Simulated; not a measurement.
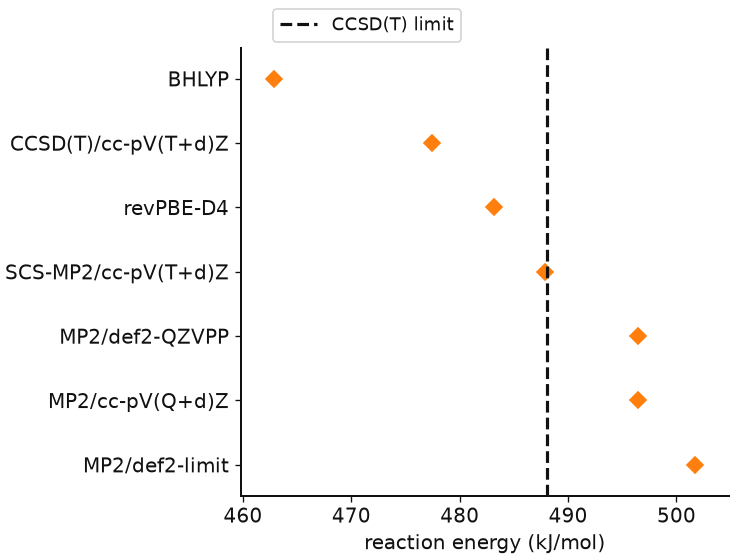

Electronic reaction energy of CH₅FO₂Si (C[Si](O)(O)F) → CH₂ ([CH2]) [triplet] + SiH₃O₂F (O[SiH](O)F) (SMILES in brackets) at several levels (functionals in def2-TZVPP unless a basis is named), isolated molecules at PBE0-D4 triple-zeta geometries, minima by their frequencies, no zero-point or thermal terms. The line is frozen-core CCSD(T) at the basis limit (scheme: direct). No dispersion term is added to BHLYP. The distance of CCSD(T)/cc-pV(T+d)Z, SCS-MP2/cc-pV(T+d)Z, MP2/def2-QZVPP and MP2/cc-pV(Q+d)Z to the limit includes basis error. The limit lies 11.1 kJ/mol from CCSD(T)/def2-TZVPP, so the line itself is uncertain by a part of that.

What do zero-point energy and temperature add?

Zero-point change −28.9 kJ/mol; at 298.15 K and 1 bar the CCSD(T) limit plus thermal terms gives an enthalpy of reaction of 464.2 and a free energy of 417.1 kJ/mol (harmonic PBE0-D4 modes, ideal gas).

Give the values.

```csv
level,kJ/mol,less CCSD(T) limit
BHLYP,462.9,−25.2
CCSD(T)/cc-pV(T+d)Z,477.4,−10.6
revPBE-D4,483.2,−4.9
SCS-MP2/cc-pV(T+d)Z,487.9,−0.2
MP2/def2-QZVPP,496.5,8.4
MP2/cc-pV(Q+d)Z,496.5,8.4
MP2/def2-limit,501.7,13.7
CCSD(T) limit,488.1,0.0
```

Caveats: other spin states of the triplet species weren't compared here.
